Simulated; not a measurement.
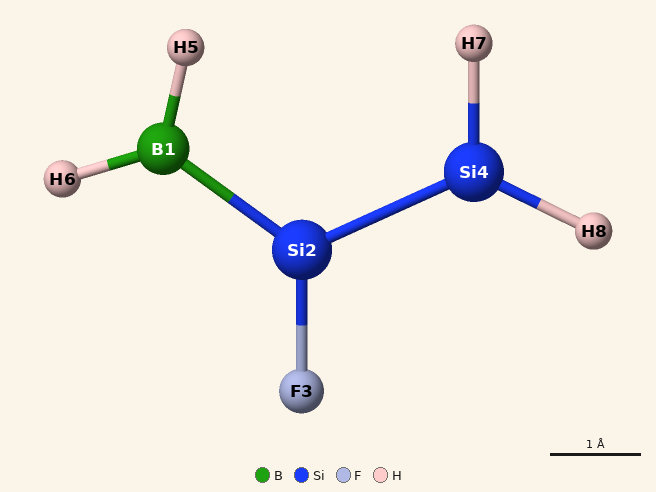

Orthographic view with a scale bar. The geometry was computed by an optimisation with PBE-D4/def2-SVP. No frequency run is at hand to confirm it as a minimum.

Write Cartesian coordinates in Å in the frame of the picture: x to the right, y up, z towards the viewer, origin at the mean of the atomic positions.

```xyz
8
BFH4Si2
B   -1.75   0.38  -0.17
Si  -0.20  -0.75  -0.25
F   -0.20  -2.34  -0.69
Si   1.73   0.12   0.31
H   -1.50   1.52   0.19
H   -2.88   0.04  -0.45
H    1.73   1.56   0.71
H    3.07  -0.54   0.33
```

The run behind this (8 atoms in its input) took 18 s of wall time on 2 threads of Arm Neoverse V2. The host was shared, so the time is rough. The program was a development build.
